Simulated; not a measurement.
## Quasiparticle gap of Ge2H (hydrogen-terminated (111) film, 4 layers)

Aim: the quasiparticle gap of Ge2H (hydrogen-terminated (111) film, 4 layers), starting from PBEsol.

Main program and level: unnamed code; PBEsol, then G0W0 on it, plane waves, PAW.

## (1) The structure

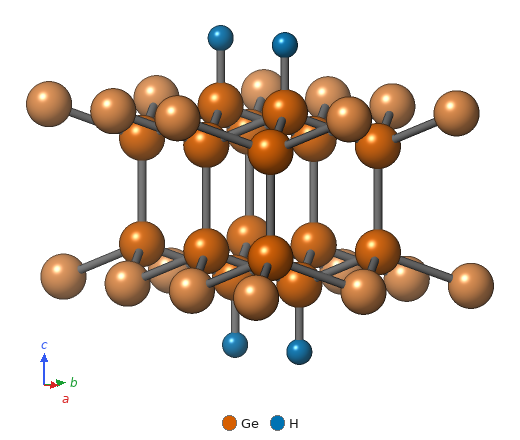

Start, viewed from the side, with the c axis up; germanium orange, hydrogen blue. 2×1×1 cells are drawn. Some periodic images of atoms are drawn too.

The cell holds 6 atoms: 4 Ge and 2 H. Its edges and angles: a = 4.001 Å, b = 4.001 Å, c = 41.600 Å, α = 90.0°, β = 90.0°, γ = 120.0°. It derives from Ge. Vacuum lies along c.

The start is a generated structure, not a measured one. The Coulomb interaction is cut off across the vacuum.

The logs state that the PAW files were generated under PBE.

## (2) Relaxation

The structure is relaxed first.

This step: DFT, PBEsol, plane waves, PAW; PAW set soft_1.

input.yaml reads:

```yaml
crystal:
  lattice:
    - [4.000810168, 0.0, 0.0]
    - [-2.000405084, 3.4648032412, 0.0]
    - [0.0, 0.0, 41.6]
  atoms:
    - { symbol: Ge, position: [0.333333333, 0.666666667, 0.4509217575] }
    - { symbol: Ge, position: [0.0, 0.0, 0.4705530541] }
    - { symbol: Ge, position: [0.0, 0.0, 0.5294469459] }
    - { symbol: Ge, position: [0.666666667, 0.333333333, 0.5490782425] }
    - { symbol: H, position: [0.333333333, 0.666666667, 0.4136621424] }
    - { symbol: H, position: [0.666666667, 0.333333333, 0.5863378576] }
  periodic: [true, true, false]
kpoints:
  mp_grid: { grid: [6, 6, 1] }
hamiltonian:
  xc: pbesol
  pseudopotentials: { kind: paw, paw: { folder: soft_1 }, xc_functional: pbe }
scf:
  occupations: { method: fermi_dirac, width: 0.02 }
relax:
  f_tol: 0.02
  max_steps: 100
```

On the command line:

```console
$ dft run input.yaml --threads 3 --pin off --max-ram 92160MiB --backend cuda --events-out ev --progress --plain --runs-dir out --devices 1 --max-vram 13GiB
```

Numbers of over 12 decimals in the logs are rounded to 6 here.

The log of the run:

```text
GPUs: using 1 of 1 available (devices: 1).
Engine: dft, x86_64-unknown-linux-gnu
Pseudopotentials: kind: paw
Pseudopotential: Ge, paw, valence charge 14, recommended cutoff 420 eV (normal), soft_1/Ge.paw
Pseudopotential: H, paw, valence charge 1, recommended cutoff 420 eV (normal), soft_1/H.paw
Functional definition: PBEsol
  exchange = pbesol_x
  correlation = pbesol_c
device memory: the entry about to start is reckoned to put 4.5 GiB on a device that reports 41.7 GiB free (of which the cap on the GPU budget leaves the run 13.0 GiB)
GPU FFT provider: cuFFT
GPU libraries: cuBLAS 13.8.2, cuFFT 12.4.0, cuSOLVER 12.3.4
Crystal: 6 atoms, lattice volume = 576.660 Å³
Basis set: ecut = 420 eV, 11371 PW (Γ), exchange–correlation on 54×54×576 points (8 copies of the dense FFT grid, shifted against one another)
Bands: 35, of which v1, the nominal top of the filled ones, is band 29 counted from 1 (28 counted from 0)
Symmetry: 12 space group operations
Space group: P-3m1 (ITA 164), of the structure as read, at distance tolerance 8.3e-5 Å
k-points: 7 of 36
Non-local potential: Ge, projectors of the file, l = 0: 2, l = 1: 2, l = 2: 3, l = 3: 1
Non-local potential: H, projectors of the file, l = 0: 2, l = 1: 1
PAW form: soft (Blöchl's): semilocal exchange-correlation on the pseudo side does not see the compensation charge
PAW frozen core: Ge, regenerated for the run's functional, and the local potential with it (the file was generated under x = pbe(κ = 0.804, μ = 0.219515), c = pbe(β = 0.066725))
PAW one-centre angular grid: Ge, 590 points (default); XC on 64 Gauss nodes
PAW one-centre angular grid: H, 110 points (default); XC on 64 Gauss nodes
Initial density: superposition of atomic densities (neutral atoms: chi_scale 0, normalization atom)
Initial wavefunctions: pseudopotential atomic-orbital guess
GPU buffer pool allocated for 209952 grid points (all kernels)
GPU transforms: local potential and band sums: pruned to the plane-wave sphere, on 27×27×288
Functional: x = pbesol(κ = 0.804, μ = 0.123457), c = pbesol(β = 0.046)
SCF iter   1: F=—  HF=-17045.268874 eV  |F-HF|=—  |Δ(HF+E_count)|=         —  Δρ=2.09e-2  dr2=2.13e0  ethr=3.10e-3  ⟨swp⟩=12.6  Hψ=1330  notcnv=0
preconditioner: auto → Resta (q_TF=auto, 1.861 Å⁻¹)  ε∞=1.3  [insulator: Δε(μ)=0.837 eV  Ē_g=21.886 eV  σ=0.020 eV  W_gap=1.00  n_scr=54 (ndim 8)  ℏωp=11.8 eV  f_vac=0.774  D(μ)=0.00/eV (n_scr^D=0)  ε∞_Penn≈1.3  vacuum switching on, ρ_ref=3.5e-2 e/Å³]
SCF iter   2: F=—  HF=-17044.781085 eV  |F-HF|=—  |Δ(HF+E_count)|=   4.88e-1  Δρ=9.13e-3  dr2=3.92e-1  ethr=3.10e-3  ⟨swp⟩=3.0  Hψ=380  notcnv=0  defer=11
SCF iter   3: F=—  HF=-17044.699664 eV  |F-HF|=—  |Δ(HF+E_count)|=   8.14e-2  Δρ=1.25e-3  dr2=2.86e-2  ethr=6.75e-4  ⟨swp⟩=4.4  Hψ=395  notcnv=0  defer=11
SCF iter   4: F=—  HF=-17044.694545 eV  |F-HF|=—  |Δ(HF+E_count)|=   5.12e-3  Δρ=7.25e-4  dr2=6.50e-3  ethr=4.94e-5  ⟨swp⟩=4.3  Hψ=404  notcnv=0  defer=11
SCF iter   5: F=—  HF=-17044.693835 eV  |F-HF|=—  |Δ(HF+E_count)|=   7.10e-4  Δρ=2.31e-4  dr2=3.48e-4  ethr=1.12e-5  ⟨swp⟩=3.0  Hψ=363  notcnv=0  defer=11
SCF iter   6: F=—  HF=-17044.693829 eV  |F-HF|=—  |Δ(HF+E_count)|=   5.97e-6  Δρ=4.72e-5  dr2=1.97e-5  ethr=5.99e-7  ⟨swp⟩=3.3  Hψ=448  notcnv=0  defer=11
SCF iter   7: F=-17044.693831 eV  HF=-17044.693831 eV  |F-HF|=2.21e-7  |Δ(HF+E_count)|=   1.98e-6  Δρ=9.19e-6  dr2=4.44e-7  ethr=1.72e-8  ⟨swp⟩=6.0  Hψ=1005  notcnv=0
SCF 1 converged in 7 iterations: F = -17044.693831 eV  dr2 = 4.44e-7
  greatest PAW one-centre occupation: 0.998 electrons in one spin orbital (limit 2), on the Ge atom at site 3 (counted from 0), in its partial waves of l = 2
relax step   1: F+E_penalty+E_count = -17044.69383093 eV  Δ(F+E_penalty+E_count) = +0.000e0 eV  max|allowed force component| = 2.761e-1 eV/Å  Δτ_max = 0.0000 Å  (7 SCF iters, dr2 threshold 1.00e-5 eV, accepted)
[...]
relax step   2: F+E_penalty+E_count = -17044.70076876 eV  Δ(F+E_penalty+E_count) = -6.938e-3 eV  max|allowed force component| = 1.382e-1 eV/Å  Δτ_max = 0.0674 Å  (6 SCF iters, dr2 threshold 4.76e-6 eV, accepted)
[...]
relax step   3: F+E_penalty+E_count = -17044.70441817 eV  Δ(F+E_penalty+E_count) = -3.649e-3 eV  max|allowed force component| = 8.182e-3 eV/Å  Δτ_max = 0.0250 Å  (5 SCF iters, dr2 threshold 1.19e-6 eV, accepted)
[...]
relax step   4: F+E_penalty+E_count = -17044.70441839 eV  Δ(F+E_penalty+E_count) = -2.255e-7 eV  max|allowed force component| = 8.175e-3 eV/Å  Δτ_max = 0.0000 Å  (3 SCF iters, accepted)
SCF converged after 3 iterations
Free energy (F): -17044.704418 eV
Harris-Foulkes:  -17044.704418 eV  (|F-HF|=1.31e-8)
Internal energy: -17044.704418 eV  (E = F + TS)
E sigma→0 (E₀):  -17044.704418 eV
Fermi energy:    -4.179853 eV
--- Per-component energies (eV) ---
  E_band       = -1329.057447
  E_kinetic    = 396.965092
  E_local      = -191961.993941  (includes V_loc(G=0)·N_el)
  E_nonlocal   = 881.566789
  E_hartree    = 95404.912110
  E_xc         = -300.381583
  E_vxc        = -281.517083  (∫ρ·V_xc dr)
  E_paw        = -7893.924023  (= ΣΔE_a)
  E_vpaw       = -1173.926534  (= ΣTr[D̂ρ^β])
  E_aug_tail   = -0.001730  (compensation charges beyond the density's cutoff)
  E_ewald      = 86424.481115
  E_core_change = 3.671751  (= ΣΔE_core)
  E_smearing   = -0.000000  (= −TS)
  E_closure    = 0.000000  (closes the sum)
  Σ components = -17044.704418   (vs F -17044.704418, Δ=0.00e0)
--- Forces (eV/Å), atoms counted from 1 ---
  atom   1  Ge    -0.00000000     0.00000000     0.00084294
  atom   2  Ge     0.00000000    -0.00000000     0.00817508
  atom   3  Ge     0.00000000     0.00000000    -0.00817508
  atom   4  Ge    -0.00000000    -0.00000000    -0.00084294
  atom   5  H     -0.00000000    -0.00000000    -0.00296974
  atom   6  H      0.00000000     0.00000000     0.00296974
  max |Σ_I F_I| component: 1.85e-17 eV/Å
--- Relaxed structure (4 steps of the walk, 4 accepted, 0 SCFs on fresh bases) ---
  F+E_penalty+E_count = -17044.70441839 eV   max|allowed force component| = 8.175e-3 eV/Å
  cell:  # Å, volume = 576.6600 Å³
    - [4.000810, 0.0, 0.0]
    - [-2.000405, 3.464803, 0.0]
    - [0.0, 0.0, 41.6]
  atoms:
    - { symbol: Ge, position: [0.333333, 0.666667, 0.451954] }
    - { symbol: Ge, position: [1.3345294254330389e-19, 0, 0.470726] }
    - { symbol: Ge, position: [-1.3345294254330396e-19, 0, 0.529274] }
    - { symbol: Ge, position: [0.666667, 0.333333, 0.548046] }
    - { symbol: H, position: [0.333333, 0.666667, 0.414655] }
    - { symbol: H, position: [0.666667, 0.333333, 0.585345] }
```

Elapsed: 13 s, on 1 × NVIDIA H100 80GB HBM3 (shared by 6 runs) with 3 threads of AMD EPYC 7R13 (Zen 3), shared host; peak memory 1 GiB.

Relaxation path:

| step | energy less that of the first step (eV) | largest force component (eV/Å) |
| --- | --- | --- |
| 1 | 0.0000 | 0.2761 |
| 2 | -0.0069 | 0.1382 |
| 3 | -0.0106 | 0.0082 |
| 4 | -0.0106 | 0.0082 |

The run keeps the 12 symmetry operations that it works with, so distortions that break them were not tested.

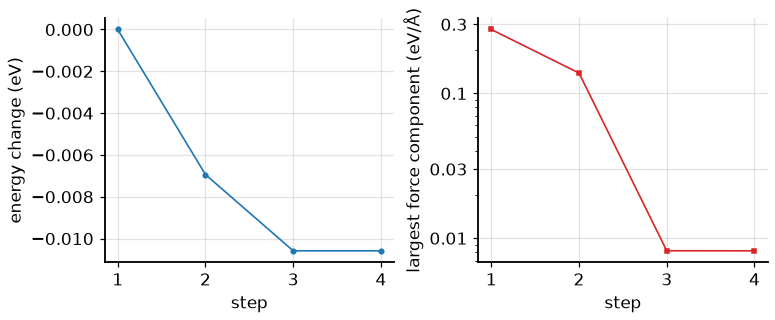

Energy and largest force along the relaxation.

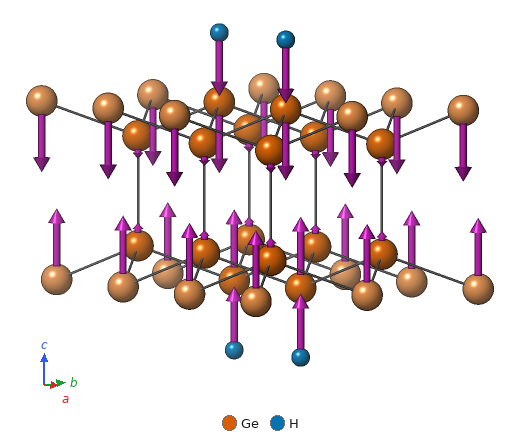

Displacements in the relaxation, exaggerated; the longest in the cell stands for 0.04 Å. 2×1×1 cells are drawn. Some periodic images of atoms are drawn too.

The atoms that moved most (Å):

| atom | dx | dy | dz | length |
| --- | --- | --- | --- | --- |
| Ge1 | 0.000 | 0.000 | 0.043 | 0.043 |
| Ge4 | 0.000 | 0.000 | -0.043 | 0.043 |
| H6 | 0.000 | 0.000 | -0.041 | 0.041 |
| H5 | 0.000 | 0.000 | 0.041 | 0.041 |
| Ge3 | 0.000 | 0.000 | -0.007 | 0.007 |
| Ge2 | 0.000 | 0.000 | 0.007 | 0.007 |

The relaxed structure:

```cif
data_structure
_symmetry_space_group_name_H-M 'P 1'
_symmetry_Int_Tables_number 1
_cell_length_a 4.0008
_cell_length_b 4.0008
_cell_length_c 41.6000
_cell_angle_alpha 90.000
_cell_angle_beta 90.000
_cell_angle_gamma 120.000
_cell_volume 576.66
loop_
_atom_site_label
_atom_site_type_symbol
_atom_site_fract_x
_atom_site_fract_y
_atom_site_fract_z
_atom_site_occupancy
Ge1 Ge 0.33333 0.66667 0.45195 1
Ge2 Ge 0.00000 0.00000 0.47073 1
Ge3 Ge 0.00000 0.00000 0.52927 1
Ge4 Ge 0.66667 0.33333 0.54805 1
H5 H 0.33333 0.66667 0.41465 1
H6 H 0.66667 0.33333 0.58535 1
```

## (3) Bands along the symmetry lines

Levels along a band path and on the mesh show where this functional puts the band edges.

The cell differs from the one that the last finished run ended in (c 41.600 → 37.400 Å).

input.yaml reads:

```yaml
crystal:
  lattice:
    - [4.000810168, 0.0, 0.0]
    - [-2.000405084, 3.4648032412, 0.0]
    - [0.0, 0.0, 37.4]
  atoms:
    - { symbol: Ge, position: [0.3333333333, 0.6666666667, 0.4465588869] }
    - { symbol: Ge, position: [0.0, 0.0, 0.4674390571] }
    - { symbol: Ge, position: [0.0, 0.0, 0.5325609429] }
    - { symbol: Ge, position: [0.6666666667, 0.3333333333, 0.5534411131] }
    - { symbol: H, position: [0.3333333333, 0.6666666667, 0.405070777] }
    - { symbol: H, position: [0.6666666667, 0.3333333333, 0.594929223] }
  periodic: [true, true, false]
kpoints:
  mp_grid: { grid: [6, 6, 1] }
  band_path:
    path:
      - [0, 0, 0]
      - [0.5, 0, 0]
      - [0.3333333333333, 0.3333333333333, 0]
      - [0, 0, 0]
    npoints: 10
hamiltonian:
  xc: pbesol
  pseudopotentials: { kind: paw, paw: { folder: soft_1 }, xc_functional: pbe }
scf:
  occupations: { method: fermi_dirac, width: 0.02 }
  n_extra_bands: 6
output:
  eigenvalues: true
  forces: true
  stress: true
  write_density: true
  write_potential: true
  elf: true
  volumetric_format: npy
```

The log of the run:

```text
[...]
GPUs: using 1 of 1 available (devices: 1).
[...]
GPU FFT provider: cuFFT
GPU libraries: cuBLAS 13.8.2, cuFFT 12.4.0, cuSOLVER 12.3.4
Crystal: 6 atoms, lattice volume = 518.440 Å³
Basis set: ecut = 420 eV, 10229 PW (Γ), exchange–correlation on 54×54×500 points (8 copies of the dense FFT grid, shifted against one another)
Bands: 35, of which v1, the nominal top of the filled ones, is band 29 counted from 1 (28 counted from 0)
Symmetry: 12 space group operations
[...]
k-points: 7 of 36
[...]
GPU buffer pool allocated for 182250 grid points (all kernels)
[...]
SCF iter   1: F=—  HF=-17045.284846 eV  |F-HF|=—  |Δ(HF+E_count)|=         —  Δρ=2.21e-2  dr2=2.15e0  ethr=3.10e-3  ⟨swp⟩=11.9  Hψ=1322  notcnv=0
[...]
SCF iter   8: F=-17044.704429 eV  HF=-17044.704429 eV  |F-HF|=1.26e-9  |Δ(HF+E_count)|=   1.32e-7  Δρ=2.99e-6  dr2=4.26e-8  ethr=1.72e-10  ⟨swp⟩=24.7  Hψ=2751  notcnv=0
SCF 1 converged in 8 iterations: F = -17044.704429 eV  dr2 = 4.26e-8
[...]
NSCF: frozen V_eff on 31 k-points
WARN: The output density's exchange-correlation potential varies sharply where the density is thin. Do not read a vacuum level from v_tot or v_xc, or from such a field of the output density. On a cell that repeats whose density bears no net charge and no dipole along the vacuum's axis use v_es (v_loc + v_h of the components); under efield.dipole_correction with no amplitude use v_es + v_field, which holds any externa [...]
SCF converged after 8 iterations
Free energy (F): -17044.704429 eV
[...]
Internal energy: -17044.704429 eV  (E = F + TS)
E sigma→0 (E₀):  -17044.704429 eV
Fermi energy:    -4.179676 eV
[...]
--- Forces (eV/Å), atoms counted from 1 ---
  atom   1  Ge     0.00000000    -0.00000000     0.00082660
  atom   2  Ge    -0.00000000     0.00000000     0.00823619
  atom   3  Ge    -0.00000000    -0.00000000    -0.00823619
  atom   4  Ge     0.00000000     0.00000000    -0.00082660
  atom   5  H      0.00000000     0.00000000    -0.00303679
  atom   6  H      0.00000000    -0.00000000     0.00303679
  max |Σ_I F_I| component: 1.82e-17 eV/Å
--- 2D stress c σ (N/m, compression-positive) ---
        0.192255       0.000000       0.000000
        0.000000       0.192255       0.000000
        0.000000       0.000000       0.000000
  P = ½ c Tr σ = 0.1923 N/m
--- Band table (eV; the first three rows and the last of 7) ---
  k-point 0: bands = [... 25 lower, -5.2810, -5.2810, -4.5421, -4.5421, -3.8312, -3.4837, -1.3400 (-1.3400°), -1.0520, ... 2 higher]
  k-point 1: bands = [... 25 lower, -6.6205, -6.1343, -5.8572, -5.0221, -2.4685, -2.4607, -1.2975 (-1.2975°), -0.7205 (-0.7205°), ... 2 higher]
  k-point 2: bands = [... 25 lower, -7.8785, -6.6173, -6.4704, -5.7405, -3.0474, -2.8085, -1.5373, -0.4945 (-0.4944°), ... 2 higher]
  k-point 6: bands = [... 25 lower, -8.6477, -7.6997, -7.6997, -6.7998, -1.4792, -1.4054, -1.4054, 1.0308, ... 2 higher]
  ° read free of the cell's end (the report's vacuum.weakly_bound_levels)
```

Wall time 18 s (1 × NVIDIA H100 80GB HBM3 (shared by 6 runs) with 3 threads); peak memory 1.1 GiB.

This step gave:

- filled bands: 29
- gap: 0.7109 eV
- valence top at: Γ
- conduction bottom at: Γ
- least direct gap: 0.7109 eV
- cell height: 37.40 Å
- thickness between outer atoms: 7.101 Å
- ionisation potential (top face): 4.542 eV
- electron affinity (top face): 3.831 eV

Over mesh and path the gap is 0.711 eV, direct, at k = Γ. The program's warnings for this run: xc potential rough in thin density.

The electronic bands at the labelled points (eV, zero at the top of the highest nominally filled band):

| point | band 26 | band 27 | band 28 | band 29 | band 30 | band 31 | band 32 | band 33 |
| --- | --- | --- | --- | --- | --- | --- | --- | --- |
| Γ | -0.74 | -0.74 | 0.00 | 0.00 | 0.71 | 1.06 | 3.20 | 3.49 |
| M | -3.56 | -2.37 | -2.19 | -1.48 | 1.38 | 1.55 | 2.41 | 3.99 |
| K | -4.11 | -3.16 | -3.16 | -2.26 | 3.06 | 3.14 | 3.14 | 5.57 |
| Γ | -0.74 | -0.74 | 0.00 | 0.00 | 0.71 | 1.06 | 3.20 | 3.49 |

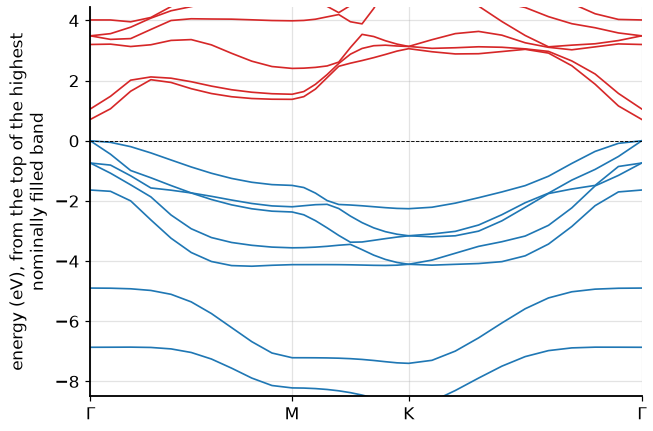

Electronic bands along the path; lines of filled and empty bands in two colours.

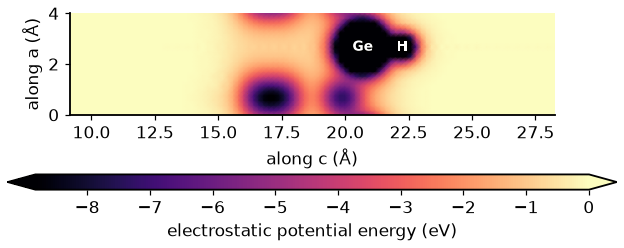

Electrostatic potential energy in the ca plane at fractional y = 0.333, with atoms of Ge and H within 0.2 Å of it. With pseudopotentials it is smooth inside the atoms' cores, unlike the true potential. The far vacuum is left out of the map.

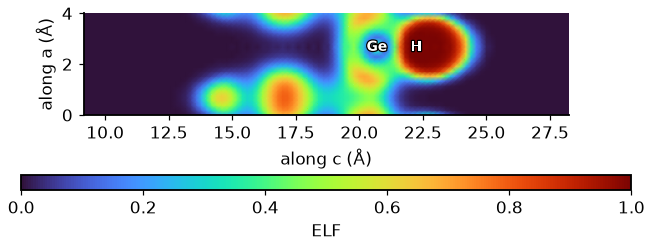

ELF in the ca plane at fractional y = 0.333, with atoms of Ge and H within 0.2 Å of it. It is the smooth field of the valence electrons, not physical close to the nuclei. The far vacuum is left out of the map.

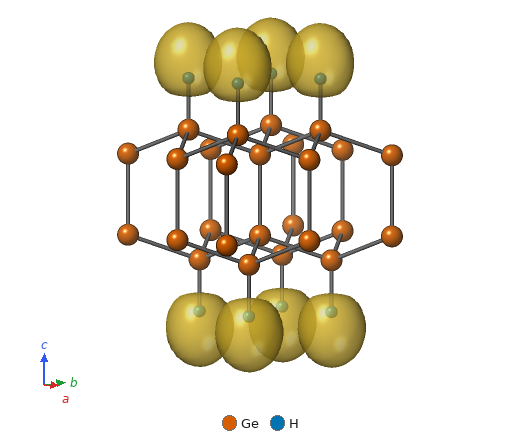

Surface of ELF = 0.85. 2×2×1 cells are drawn.

[end of part 1 of 2]

[Paths, hosts, dates, memory and timing lines, banners, echoed tables and standing remarks are left out of the program output.]

[Logs are printed without paths, hosts, clocks, repeated set-up lines and the standing remarks that a program may print on its own settings, such as how far it seeks lower states.]

[Runs of the session that timed out or met a known fault of the program may be left out.]

[Cells called generated may have been cut or substituted from an entry of the Crystallography Open Database or the Materials Project.]

[Hosts, paths, dates, database ids (printed as entryN), source tags and the programs' standing remarks are cut or masked in the printed files.]
